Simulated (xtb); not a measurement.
Frequency calculation of TiBrCl$_{3}$ (part 1 of 2)

- system: TiBrCl$_{3}$, SMILES [Cl][Ti]([Cl])([Cl])[Br]
- method: GFN2-xTB (xtb 6.7.1 later snapshot)

The geometry was optimised with GFN2-xTB.

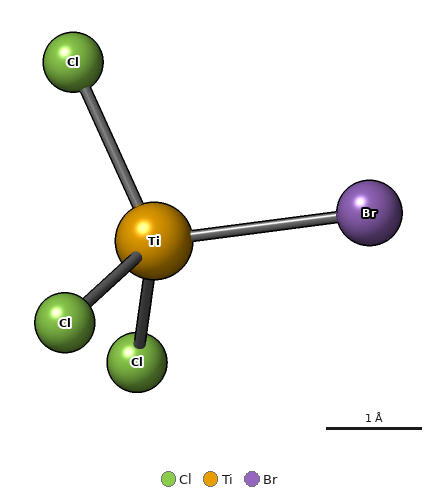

The structure as given in the input (ball-and-stick view, seen at a tilt). Sticks mark near contacts.

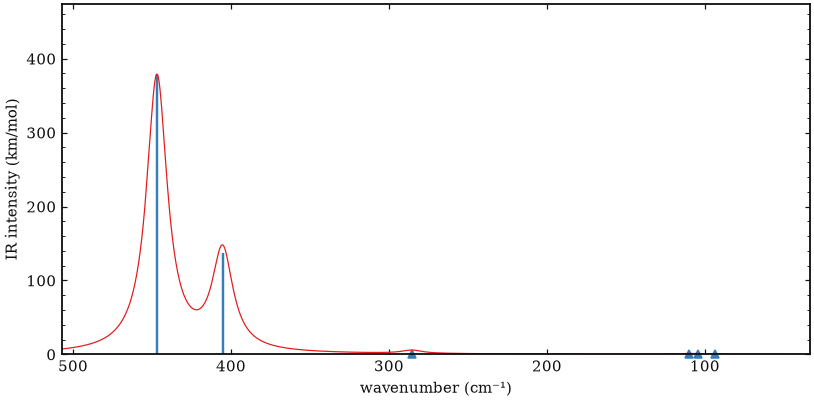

Harmonic infrared spectrum, unscaled: sticks (degenerate modes added up, dark ones marked on the axis) with a Lorentzian envelope of 16 cm⁻¹ full width, scaled to the tallest stick. 9 modes from 94 to 447 cm⁻¹, none imaginary. The strongest line is at 447 cm⁻¹ (379 km/mol). All modes, in cm⁻¹ (km/mol): 94 (0.1), 94 (0.1), 104 (0.4), 110 (0.4), 110 (0.4), 285 (4.5), 405 (136), 447 (190), 447 (190).

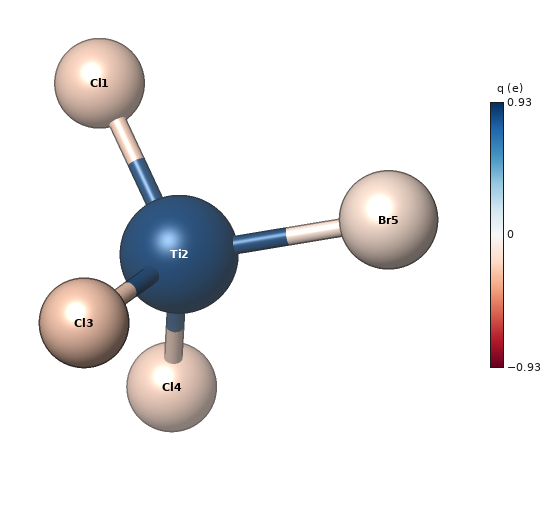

Mulliken charges, as the colour of each atom (ball-and-stick view, seen at a tilt; atoms are numbered from 1 in the order of the input). By element: Cl −0.24, Ti +0.89 and Br −0.16 e.

The input that produced these results follows, with the program's output.

Input (struc.xyz)
```
5
start
Cl    -1.00360100    -0.21983100     1.85393000
Ti     0.00413400    -0.07339300     0.00612000
Cl     1.92691300    -0.92910000     0.15465200
Cl    -1.10664000    -1.03495000    -1.50813400
Br     0.22909500     2.18357400    -0.54796800
```

File detailed.inp
```
$chrg 0
$spin 0
$end
```

Launched with:
```bash
xtb struc.xyz -I detailed.inp --raman --hess --ptb > xtb.out
```

Output
```
* xtb version 6.7.1
   ID    Z sym.   atoms
    1   17 Cl     1, 3, 4
    2   22 Ti     2
    3   35 Br     5

           -------------------------------------------------
          |                Calculation Setup                |
           -------------------------------------------------

          program call               : xtb struc.xyz -I detailed.inp --raman --hess --ptb
          coordinate file            : struc.xyz
          omp threads                :                     1

           -------------------------------------------------
          |                 G F N 2 - x T B                 |
           -------------------------------------------------

      * Hamiltonian:
        H0-scaling (s, p, d)           1.850000    2.230000    2.230000
        zeta-weighting                 0.500000
      * Dispersion:
        s8                             2.700000
        a1                             0.520000
        a2                             5.000000
        s9                             5.000000
      * Repulsion:
        kExp                           1.500000    1.000000
        rExp                           1.000000
      * Coulomb:
        alpha                          2.000000
        third order                    shell-resolved
        anisotropic                    true
        a3                             3.000000
        a5                             4.000000
        cn-shift                       1.200000
        cn-exp                         4.000000
        max-rad                        5.000000

          ...................................................
          :                      SETUP                      :
          :.................................................:
          :  # basis functions                  50          :
          :  # atomic orbitals                  45          :
          :  # shells                           15          :
          :  # electrons                        32          :
          :  max. iterations                   250          :
          :  Hamiltonian                  GFN2-xTB          :
          :  restarted?                      false          :
          :  GBSA solvation                  false          :
          :  PC potential                    false          :
          :  electronic temp.          300.0000000     K    :
          :  accuracy                    1.0000000          :
          :  -> integral cutoff          0.2500000E+02      :
          :  -> integral neglect         0.1000000E-07      :
          :  -> SCF convergence          0.1000000E-05 Eh   :
          :  -> wf. convergence          0.1000000E-03 e    :
          :  Broyden damping             0.4000000          :
          :  net charge                          0          :
          :  unpaired electrons                  0          :
          ...................................................

 iter      E             dE          RMSdq      gap      omega  full diag
   1    -19.5953500 -0.195954E+02  0.839E+00    1.84       0.0  T
   2    -19.6230518 -0.277018E-01  0.465E+00    3.18       1.0  T
   3    -19.6345758 -0.115240E-01  0.233E+00    2.67       1.0  T
   4    -19.6356643 -0.108855E-02  0.114E+00    2.64       1.0  T
   5    -19.6361066 -0.442275E-03  0.870E-01    2.58       1.0  T
   6    -19.6363867 -0.280042E-03  0.872E-01    2.78       1.0  T
   7    -19.6369646 -0.577919E-03  0.279E-01    2.69       1.0  T
   8    -19.6370147 -0.500779E-04  0.141E-01    2.64       1.0  T
   9    -19.6370186 -0.390956E-05  0.516E-02    2.64       1.0  T
  10    -19.6370214 -0.283957E-05  0.163E-02    2.65       2.7  T
  11    -19.6370215 -0.913296E-07  0.525E-03    2.65       8.5  T
  12    -19.6370215 -0.431622E-08  0.280E-03    2.65      16.0  T
  13    -19.6370215 -0.288743E-08  0.139E-03    2.65      32.1  T
  14    -19.6370215 -0.203083E-08  0.760E-04    2.65      58.8  T
  15    -19.6370215 -0.724942E-09  0.252E-05    2.65    1776.2  T

   *** convergence criteria satisfied after 15 iterations ***

         #    Occupation            Energy/Eh            Energy/eV
      -------------------------------------------------------------
         1        2.0000           -1.1219523             -30.5299
       ...           ...                  ...                  ...
        10        2.0000           -0.4778271             -13.0023
        11        2.0000           -0.4753294             -12.9344
        12        2.0000           -0.4753294             -12.9344
        13        2.0000           -0.4672814             -12.7154
        14        2.0000           -0.4635979             -12.6151
        15        2.0000           -0.4556189             -12.3980
        16        2.0000           -0.4556189             -12.3980 (HOMO)
        17                         -0.3582901              -9.7496 (LUMO)
        18                         -0.3582901              -9.7496
        19                         -0.3346367              -9.1059
        20                         -0.3228011              -8.7839
        21                         -0.3228011              -8.7839
       ...                                ...                  ...
        45                          1.3891584              37.8009
      -------------------------------------------------------------
                  HL-Gap            0.0973287 Eh            2.6484 eV
             Fermi-level           -0.4069545 Eh          -11.0738 eV

 SCC (total)                   0 d,  0 h,  0 min,  0.015 sec
 SCC setup                      ...        0 min,  0.000 sec (  0.632%)
 Dispersion                     ...        0 min,  0.000 sec (  0.210%)
 classical contributions        ...        0 min,  0.000 sec (  0.045%)
 integral evaluation            ...        0 min,  0.002 sec ( 13.185%)
 iterations                     ...        0 min,  0.009 sec ( 62.441%)
 molecular gradient             ...        0 min,  0.003 sec ( 22.681%)
 printout                       ...        0 min,  0.000 sec (  0.696%)

         :::::::::::::::::::::::::::::::::::::::::::::::::::::
         ::                     SUMMARY                     ::
         :::::::::::::::::::::::::::::::::::::::::::::::::::::
         :: total energy             -19.593728915575 Eh    ::
         :: gradient norm              0.000077439339 Eh/a0 ::
         :: HOMO-LUMO gap              2.648449945509 eV    ::
         ::.................................................::
         :: SCC energy               -19.637017236151 Eh    ::
         :: -> isotropic ES            0.049379223562 Eh    ::
         :: -> anisotropic ES         -0.006142971130 Eh    ::
         :: -> anisotropic XC         -0.013739633652 Eh    ::
         :: -> dispersion             -0.006209744210 Eh    ::
         :: repulsion energy           0.043288320576 Eh    ::
         :: add. restraining           0.000000000000 Eh    ::
         :: total charge               0.000000000000 e     ::
         :::::::::::::::::::::::::::::::::::::::::::::::::::::

           -------------------------------------------------
          |                Numerical Hessian                |
           -------------------------------------------------
step length          :   0.00500
SCC accuracy         :   0.30000
Hessian scale factor :   1.00000
frozen atoms in %    :   0.00000    0
RMS gradient         :   0.00008
estimated CPU  time      0.00 min
Hessian matrix computed using GFN2-xTB.

           -------------------------------------------------
          |                      P T B                      |
           -------------------------------------------------

                              @@@ @

Calculating vibrational intensities using PTB ...
estimated CPU  time      0.02 min
... done.

writing file <hessian>, containing the non-mass-weighted Hessian matrix in atomic units (Eₕ/Bohr²).

 projected vibrational frequencies (cm⁻¹)
eigval :       -0.00    -0.00    -0.00    -0.00     0.00     0.00
eigval :       93.60    93.61   104.16   110.08   110.11   285.37
eigval :      405.35   446.90   446.90
           -------------------------------------------------
          |                Property Printout                |
           -------------------------------------------------

    * Orbital Energies and Occupations
```

The xtb run behind this (5 atoms in its input) took 1.4 s on one thread of Arm Neoverse N1. The host was shared, so the time is rough.
